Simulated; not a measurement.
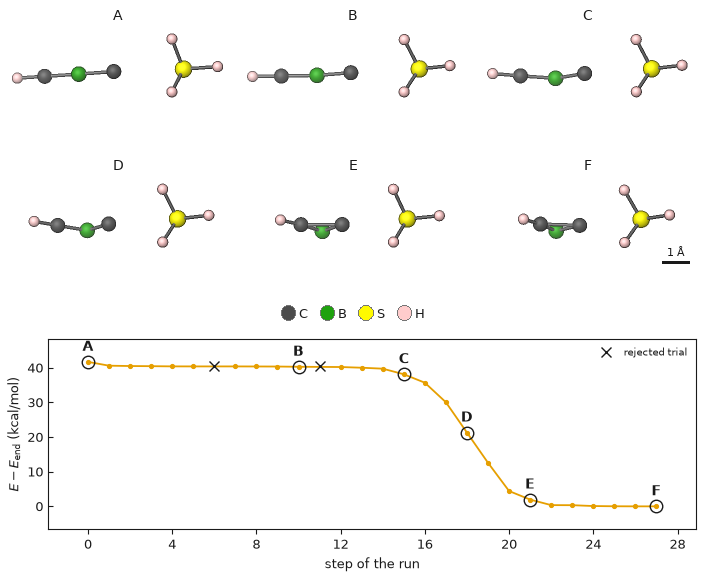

Frames of a relaxation of C$_{2}$H$_{4}$BS (charge +1), marked on the history of the run. The picture is a ball-and-stick view, seen at a tilt.



The calculation used an electronic-structure code, RKS PBE0-D4/def2-TZVP. (force threshold 0.005 eV/Å; at most 200 steps)

What happens along the run?

An H atom moves most after the best rigid fit: 2.19 Å. Largest moves by element: H 2.19 Å, B 1.28 Å, C 1.07 Å, S 0.46 Å. Near-neighbour distances that change, for instance: C–C 2.797 → 1.479 Å, C–S 2.671 → 2.604 Å, H–S 1.402 → 1.378 Å, H–S 1.367 → 1.344 Å. New bonds form, among them: C–C (2.80 → 1.48 Å). Bond angles that change, for instance: C–B–C 177.4° → 64.5°, B–C–H 179.7° → 169.5°. Over 25 accepted moves (27 points after the start) the energy falls by 41.7 kcal/mol. The largest force component goes from 0.82 to 0.0023 eV/Å. The line search rejected the trial steps at points 6, 11 of the run, counted from 0. From step 0 to 10: an H atom moves most (0.39 Å), energy −1.42 kcal/mol. From step 10 to 15: an H atom moves most (0.47 Å), energy −2.16 kcal/mol. From step 15 to 18: an H atom moves most (0.58 Å), energy −16.8 kcal/mol. From step 18 to 21: an H atom moves most (0.49 Å), energy −19.3 kcal/mol. From step 21 to 27: an H atom moves most (0.37 Å), energy −1.95 kcal/mol.

Limits of the set-up: the start holds two separate molecules, 2.7 Å apart at their closest, whose relative position is a soft coordinate.

Time and hardware: the PBE0-D4/def2-TZVP run behind this (8 atoms in its input) took 79 s of wall time on 2 threads of Arm Neoverse V1. The command was `dft run in.yaml --threads 2 --pin off --events-out ev --progress --plain --max-ram 4352MiB`. The host was shared, so the time is rough. The program was a development build.
